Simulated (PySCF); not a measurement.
# C₄H₁₂P₂Pd: geometry relaxation

- system: C₄H₁₂P₂Pd (Pd(PH3)2(C2Me2))
- method: PBE0-D3(BJ)/def2-SVP geometry optimisation, gas phase (PySCF 2.14.0)

It belongs to a series of runs on one base structure; here: pi ligand: C2H4 to C2Me2.

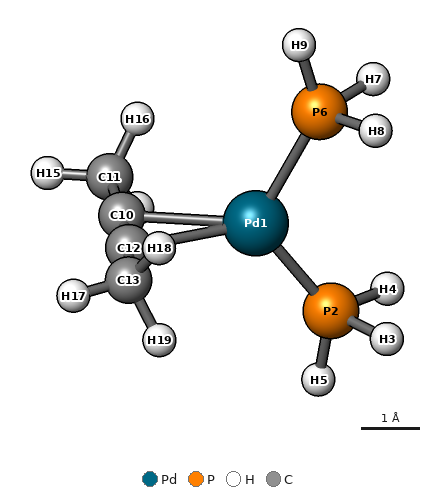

Figure 1. The input geometry (ball-and-stick view, seen at a tilt; atoms are numbered from 1 in the order of the input). Sticks mark near contacts.

The input:
```
{"job": {"xc": "PBE0", "basis": "def2-SVP", "d3": "d3bj", "grid": 1, "maxiter": 30, "shake": 0.03, "kind": "geom"}, "charge": 0, "multiplicity": 1}
Pd     0.358160     0.435310    -0.006110
P      2.593280     0.544980    -0.027960
H      3.125260     1.263860     1.000660
H      3.294370     1.367120    -1.008090
H      3.631840    -0.396410    -0.090650
P     -0.826920     2.555350    -0.012440
H     -0.352480     3.464260    -0.945210
H     -0.466550     3.384060     1.057740
H     -2.141820     2.989440    -0.012900
C     -0.867440    -1.506820    -0.573500
C     -0.909290    -1.590090    -2.033690
C     -0.859000    -1.492050     0.628780
C     -1.022990    -1.531460     2.035200
H      0.088370    -1.626680    -2.427430
H     -1.442460    -2.504200    -2.373370
H     -1.375690    -0.655250    -2.455510
H     -1.496870    -2.409970     2.365630
H     -1.457470    -0.651260     2.477570
H      0.064930    -1.646740     2.485880
```

The first line tells a small driver script what to run in PySCF; the rest is the geometry in Å.

Command:
```bash
OMP_NUM_THREADS=1 python <driver script> task.json out
```

What the program printed:
```
step   0  E = -969.40109578  max force = 0.073414
step   1  E = -969.41943430  max force = 0.011134
step   2  E = -969.42099781  max force = 0.004616
step   3  E = -969.42153804  max force = 0.001953
step   4  E = -969.42182004  max force = 0.002337
step   5  E = -969.42216379  max force = 0.002834
step   6  E = -969.42230946  max force = 0.002314
step   7  E = -969.42242950  max force = 0.001996
step   8  E = -969.42252822  max force = 0.003370
step   9  E = -969.42274165  max force = 0.006491
step  10  E = -969.42304631  max force = 0.006477
step  11  E = -969.42403570  max force = 0.008257
step  12  E = -969.42536416  max force = 0.017730
step  13  E = -969.42629958  max force = 0.014170
step  14  E = -969.42754199  max force = 0.041773
step  15  E = -969.43067189  max force = 0.043424
step  16  E = -969.43855829  max force = 0.026066
step  17  E = -969.44129073  max force = 0.014604
step  18  E = -969.43562904  max force = 0.062561
step  19  E = -969.44142084  max force = 0.029644
step  20  E = -969.44340779  max force = 0.004380
step  21  E = -969.44389669  max force = 0.003836
step  22  E = -969.44421174  max force = 0.005258
step  23  E = -969.44425828  max force = 0.002018
step  24  E = -969.44430487  max force = 0.000764
step  25  E = -969.44432128  max force = 0.000604
step  26  E = -969.44432882  max force = 0.000906
step  27  E = -969.44433308  max force = 0.000986
step  28  E = -969.44433190  max force = 0.000719
step  29  E = -969.44433361  max force = 0.000356
optimisation converged
```

Trajectory as extended XYZ (Å, eV, eV/Å), 6 of the 30 frames kept, from step=0 to step=29:
```
19
Properties=species:S:1:pos:R:3:forces:R:3 step=0 energy=-26378.74743
Pd    0.3582    0.4353   -0.0061   -0.2722   0.7434  -0.0725
P     2.5933    0.5450   -0.0280   -0.5132   0.3263  -1.6790
H     3.1253    1.2639    1.0007    0.7143   0.6495   1.3062
H     3.2944    1.3671   -1.0081   -0.4350  -0.2470   0.2358
H     3.6318   -0.3964   -0.0906    0.3656  -0.5991   0.1821
P    -0.8269    2.5553   -0.0124    1.1936  -1.6940   0.3700
H    -0.3525    3.4643   -0.9452    0.1041   0.5619  -0.7473
H    -0.4666    3.3841    1.0577    0.1188   0.2343   0.5403
H    -2.1418    2.9894   -0.0129   -1.0346   0.3209  -0.1460
C    -0.8674   -1.5068   -0.5735    0.0675  -0.0617  -2.6916
C    -0.9093   -1.5901   -2.0337   -1.0878   0.3647   0.2331
C    -0.8590   -1.4921    0.6288   -0.5602   0.3340   0.9175
C    -1.0230   -1.5315    2.0352    3.7751  -0.0110   1.4653
H     0.0884   -1.6267   -2.4274    0.9494  -0.0822  -0.3841
H    -1.4425   -2.5042   -2.3734   -0.0113   0.3919   0.0351
H    -1.3757   -0.6552   -2.4555    0.1328  -0.8237   0.2278
H    -1.4969   -2.4100    2.3656   -1.2340  -1.4874   0.5322
H    -1.4575   -0.6513    2.4776   -0.4108   0.6487   0.1883
H     0.0649   -1.6467    2.4859   -1.8621   0.4308  -0.5134
19
Properties=species:S:1:pos:R:3:forces:R:3 step=6 energy=-26379.32468
Pd    0.4358    0.6971    0.0028    0.0600  -0.0019   0.0397
P     2.7090    0.4960   -0.0840   -0.1190   0.0130  -0.1043
H     3.4913    1.0042    0.9914    0.0319   0.0115   0.0402
H     3.4271    1.2030   -1.0943    0.0093  -0.0040   0.0120
H     3.4903   -0.6956   -0.2273    0.0052  -0.0156   0.0121
P    -0.8461    2.5723    0.1263   -0.0136   0.0390   0.0172
H    -0.7101    3.5976   -0.8564    0.0105  -0.0145  -0.0223
H    -0.7279    3.4742    1.2257    0.0156  -0.0211   0.0194
H    -2.2769    2.6247    0.1168   -0.0212  -0.0052   0.0047
C    -0.7926   -1.3526   -0.6222    0.0155  -0.0077  -0.0808
C    -0.8293   -1.5480   -2.0657   -0.0626  -0.0477  -0.0012
C    -0.8418   -1.3208    0.5994   -0.0074  -0.0315   0.0307
C    -0.9867   -1.4588    2.0419   -0.0002   0.0791   0.0330
H     0.1848   -1.6428   -2.4810    0.0326   0.0302  -0.0073
H    -1.3852   -2.4672   -2.3146    0.0052   0.0117  -0.0031
H    -1.3247   -0.7053   -2.5722    0.0326   0.0113   0.0105
H    -1.5749   -2.3550    2.2898   -0.0024  -0.0669   0.0067
H    -1.5012   -0.5886    2.4775    0.0171   0.0266  -0.0146
H    -0.0037   -1.5409    2.5306   -0.0092  -0.0064   0.0072
19
Properties=species:S:1:pos:R:3:forces:R:3 step=12 energy=-26379.40780
Pd    0.3854    0.6637    0.0624   -0.1527  -0.3009  -0.1939
P     2.4882    0.6654   -0.8044   -0.1045  -0.1649   0.0100
H     3.5502    0.8954    0.1136    0.0710   0.0302   0.0190
H     2.9822    1.5663   -1.7941   -0.0403   0.0490   0.0180
H     3.1163   -0.4751   -1.4043    0.0228   0.0259  -0.0144
P    -0.6272    2.4942    0.9307    0.1017   0.1356   0.1412
H    -0.7241    3.6434    0.0935   -0.0167  -0.0085  -0.0597
H     0.0289    3.1997    1.9841   -0.0151  -0.0119   0.0196
H    -1.9292    2.6933    1.4976   -0.0229  -0.0720   0.0007
C    -0.6504   -1.4935   -0.6341   -0.0067   0.2325   0.9117
C    -0.3071   -1.8849   -1.9954   -0.0930   0.0028  -0.0552
C    -1.0107   -1.3188    0.5343    0.2566   0.2860  -0.7808
C    -1.5610   -1.2052    1.8822   -0.1537   0.0279  -0.1414
H     0.7808   -1.9942   -2.1103    0.0363  -0.0367  -0.0063
H    -0.7886   -2.8402   -2.2609    0.0302  -0.0123  -0.0030
H    -0.6386   -1.1262   -2.7217    0.0088  -0.0108   0.0234
H    -2.2058   -2.0650    2.1176    0.0643  -0.1328   0.0787
H    -2.1883   -0.3030    1.9585    0.0575   0.0271   0.0150
H    -0.7637   -1.1218    2.6353   -0.0437  -0.0663   0.0174
19
Properties=species:S:1:pos:R:3:forces:R:3 step=17 energy=-26379.84119
Pd    0.2468    0.4451   -0.0077    0.7510   0.4819  -0.2194
P     2.1774    1.0399   -1.1865   -0.1597  -0.0165  -0.0075
H     3.3704    1.1854   -0.4252    0.0559  -0.0018   0.0078
H     2.2645    2.3174   -1.8138    0.0481  -0.0017  -0.0410
H     2.7900    0.3259   -2.2577   -0.0240  -0.0176  -0.0043
P     0.1372    2.3941    1.1959   -0.1413   0.3051   0.1945
H    -0.1370    3.5944    0.4734   -0.0219  -0.0354  -0.0251
H     1.2491    2.9597    1.8952    0.0154  -0.1097  -0.0272
H    -0.7911    2.6854    2.2405   -0.0198  -0.0543   0.0030
C    -0.4684   -1.3953   -0.5272   -0.6158  -0.1300   0.5509
C    -0.1453   -2.4189   -1.5366   -0.0774  -0.0803   0.0338
C    -1.1495   -0.9573    0.4658    0.1466  -0.3874  -0.3858
C    -2.1618   -1.0258    1.5322   -0.0553   0.0153  -0.0911
H     0.8927   -2.7626   -1.4210    0.0637  -0.0188  -0.0390
H    -0.8048   -3.3036   -1.4630    0.0348   0.1119   0.0450
H    -0.2431   -2.0118   -2.5535    0.0329   0.0107  -0.0518
H    -2.7208   -1.9766    1.5307    0.0413  -0.0148  -0.0125
H    -2.8862   -0.2037    1.4291   -0.0457   0.0005   0.0040
H    -1.6828   -0.8981    2.5139   -0.0289  -0.0571   0.0657
19
Properties=species:S:1:pos:R:3:forces:R:3 step=23 energy=-26379.92194
Pd    0.3494    0.5511    0.0049    0.0093   0.0941  -0.0118
P     2.2133    0.9524   -1.2820    0.0595   0.0038   0.0240
H     3.4943    0.9865   -0.6561   -0.0022   0.0011  -0.0124
H     2.4178    2.1389   -2.0474   -0.0146   0.0035   0.0054
H     2.6096    0.0669   -2.3276   -0.0062   0.0006  -0.0011
P     0.0257    2.4469    1.2724    0.0084  -0.0262  -0.0068
H    -0.3657    3.6648    0.6440   -0.0012   0.0104   0.0086
H     1.0575    3.0334    2.0635    0.0008   0.0080  -0.0055
H    -0.9623    2.5075    2.2990   -0.0034   0.0106  -0.0035
C    -0.3817   -1.3361   -0.4553    0.0182  -0.1038  -0.0189
C     0.0059   -2.3875   -1.4104    0.0079   0.0309  -0.0127
C    -1.1056   -0.8609    0.4719   -0.0491  -0.0171   0.0264
C    -2.2176   -0.9316    1.4336   -0.0034   0.0025   0.0079
H     1.0383   -2.7255   -1.2298   -0.0048  -0.0113   0.0062
H    -0.6605   -3.2627   -1.3392    0.0022  -0.0092  -0.0025
H    -0.0289   -2.0138   -2.4459   -0.0061  -0.0070   0.0001
H    -2.7284   -1.9077    1.3859   -0.0105   0.0063  -0.0013
H    -2.9632   -0.1450    1.2380   -0.0019   0.0004  -0.0027
H    -1.8607   -0.7839    2.4648   -0.0030   0.0024   0.0003
19
Properties=species:S:1:pos:R:3:forces:R:3 step=29 energy=-26379.92399
Pd    0.3620    0.5279    0.0085    0.0143   0.0035   0.0168
P     2.2610    0.9310   -1.2298   -0.0074   0.0138  -0.0092
H     3.5442    0.9755   -0.6096   -0.0084  -0.0023   0.0104
H     2.4369    2.1406   -1.9655    0.0090  -0.0055  -0.0044
H     2.6712    0.0795   -2.2982   -0.0025  -0.0005   0.0029
P     0.0213    2.4411    1.2436    0.0078  -0.0137  -0.0061
H    -0.3527    3.6599    0.6050    0.0007   0.0009   0.0009
H     1.0507    3.0259    2.0392   -0.0035   0.0047   0.0006
H    -0.9768    2.5209    2.2595   -0.0003   0.0060  -0.0022
C    -0.3709   -1.3752   -0.4264   -0.0171   0.0035  -0.0101
C     0.0469   -2.4480   -1.3435    0.0183   0.0034   0.0092
C    -1.1332   -0.8591    0.4461   -0.0018  -0.0015  -0.0072
C    -2.2954   -0.8608    1.3498    0.0144  -0.0018   0.0025
H     1.0627   -2.8000   -1.1048   -0.0046  -0.0041   0.0018
H    -0.6360   -3.3121   -1.2930   -0.0009  -0.0023  -0.0015
H     0.0706   -2.0902   -2.3847   -0.0039  -0.0042  -0.0025
H    -2.8388   -1.8193    1.3073   -0.0052   0.0057  -0.0035
H    -2.9990   -0.0550    1.0884   -0.0072  -0.0052  -0.0003
H    -1.9872   -0.6892    2.3929   -0.0017  -0.0003   0.0019
```

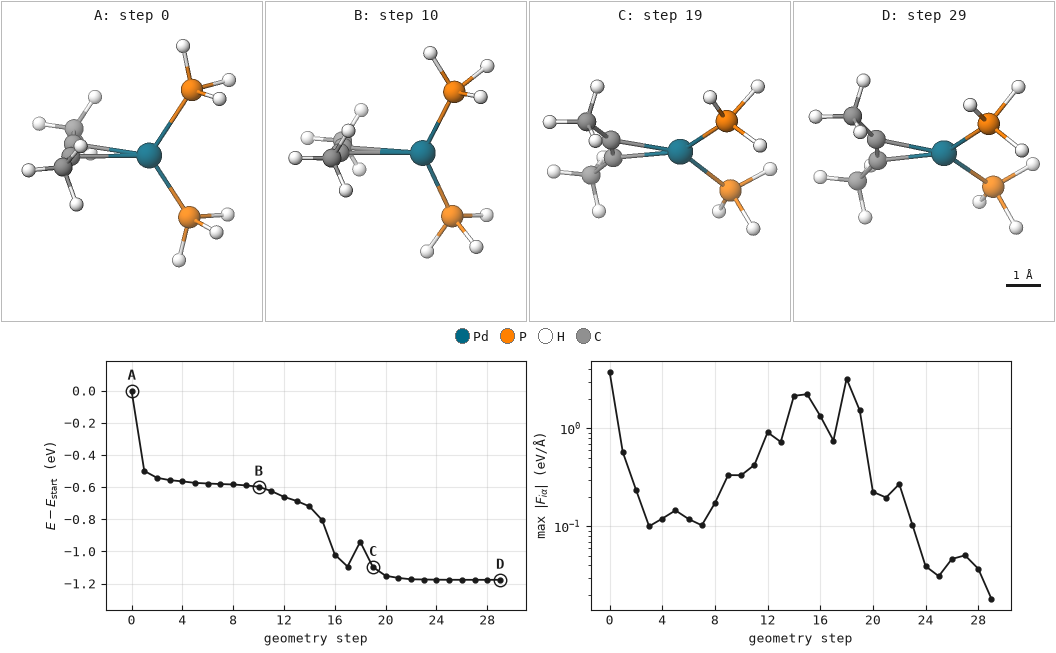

Figure 2. Frames of the relaxation (ball-and-stick view, seen at a tilt) above the curves, on which the letters mark them (steps are counted from 0).

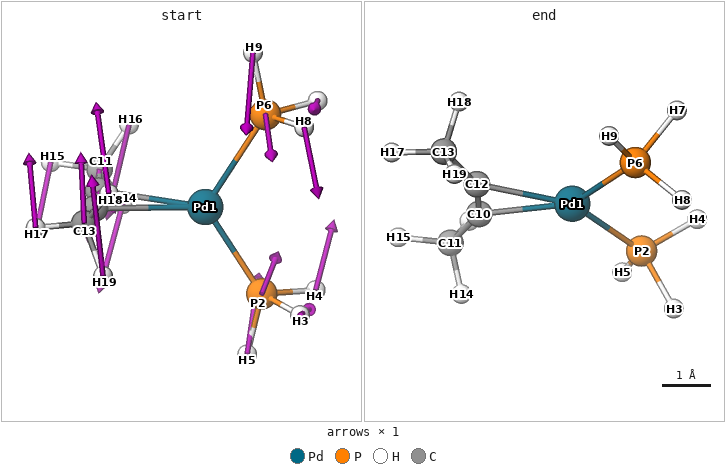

Figure 3. Before (left) and after (right) the relaxation, at one scale (ball-and-stick view, seen at a tilt). The pink arrows give the displacements, at true length. After 29 geometry steps the energy has fallen by 1.177 eV. Largest force component: 3.8 eV/Å at the start, 0.018 eV/Å at the end. H9 moves most after the best rigid fit: 2.49 Å. Largest moves by element: H 2.49 Å, C 1.58 Å, P 1.42 Å, Pd 0.12 Å. Among the contacts that change: Pd1–C10 2.366 → 2.085 Å, Pd1–P6 2.429 → 2.303 Å, C13–H19 1.183 → 1.101 Å, C10–C12 1.202 → 1.268 Å. Among the angles that change: P6–Pd1–C10 117.6° → 144.9°, Pd1–C10–C11 107.5° → 134.1°, Pd1–C12–C13 110.4° → 134.1°. (Atoms are counted from 1 in the order of the input.)

Summary:

| quantity | value |
| --- | --- |
| outcome | converged |
| total energy | −969.444334 hartree |
| dipole moment | 1.45 D |
| point group | C1 |
| hardware | 1 CPU thread, shared host |
| wall time | 7.2 min |
| peak memory | 0.8 GiB |

Hardware used: one thread of Intel Xeon 6975P-C. The machine was shared with other jobs.
